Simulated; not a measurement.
## Ligand exchange: C3H8O + C3H9BS → C3H8S + C3H9BO

Species: C3H8O (1-propanol) `CCCO`, singlet; C3H9BS `CC(C)BS`, singlet; C3H8S (1-propanethiol) `CCCS`, singlet; C3H9BO `CC(C)BO`, singlet. The partners trade OH for SH: C–OH and B–SH bonds give way to C–SH and B–OH.

Shapes, held fixed at every level: PBE0-D4/def2-TZVP. Flexible molecules stand in one conformer, not always the lowest. Programs: an electronic-structure code. Electronic energies: no zero-point or thermal term.

```json
{"level": "HF/def2-TZVPP", "kind": "Hartree–Fock", "ΔE (kJ/mol)": "-78.5", "less CCSD(T)/CBS estimate": "+1.7"}
{"level": "PBE-D4/def2-TZVPP", "kind": "GGA", "ΔE (kJ/mol)": "-73.1", "less CCSD(T)/CBS estimate": "+7.1"}
{"level": "r2SCAN-D4/def2-TZVPP", "kind": "meta-GGA", "ΔE (kJ/mol)": "-75.0", "less CCSD(T)/CBS estimate": "+5.2"}
{"level": "B3LYP-D4/def2-TZVPP", "kind": "global hybrid", "ΔE (kJ/mol)": "-78.8", "less CCSD(T)/CBS estimate": "+1.4"}
{"level": "MP2/def2-TZVPP", "kind": "perturbation theory", "ΔE (kJ/mol)": "-82.1", "less CCSD(T)/CBS estimate": "-1.9"}
{"level": "CCSD/def2-TZVPP", "kind": "coupled cluster or CI", "ΔE (kJ/mol)": "-78.6", "less CCSD(T)/CBS estimate": "+1.6"}
{"level": "CCSD(T)/CBS estimate", "kind": "coupled cluster or CI", "ΔE (kJ/mol)": "-80.2", "less CCSD(T)/CBS estimate": "0.0"}
```

The highest level, CCSD(T)/CBS estimate, gives ΔE = -80.2 kJ/mol; the levels span -82.1 to -73.1. The column of differences is taken from that level and isn't an error. No measured value is set beside it here. The CBS estimate extrapolates MP2 from def2-TZVPP and def2-QZVPP and adds CCSD(T) − MP2 in the triple-zeta set, cores frozen.

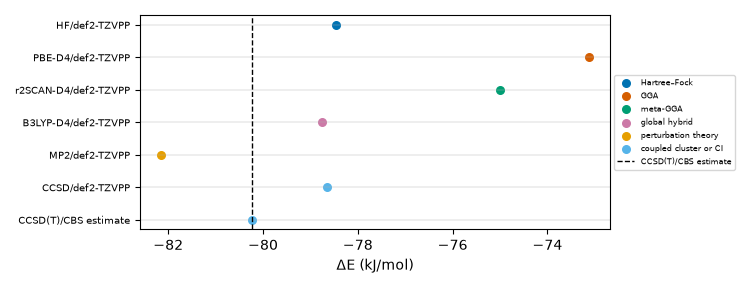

The values of the table, level by level.

Cost: 20 of the runs behind this (inputs of 12 to 14 atoms) took 2 s to 4.4 min of wall time each (median 6 s), on 1 to 4 threads of various Arm Neoverse and Intel Xeon processors (where recorded). Among them: PBE-D4/def2-TZVPP single point (4 runs), 2 to 3.5 s each on 2 to 4 threads; PBE0-D4/def2-TZVP vibrational analysis (3 runs), 2.4 to 3.7 min each on 2 to 4 threads. This isn't a like-for-like benchmark. Some hosts were shared, so the times are rough. The program was a development build.
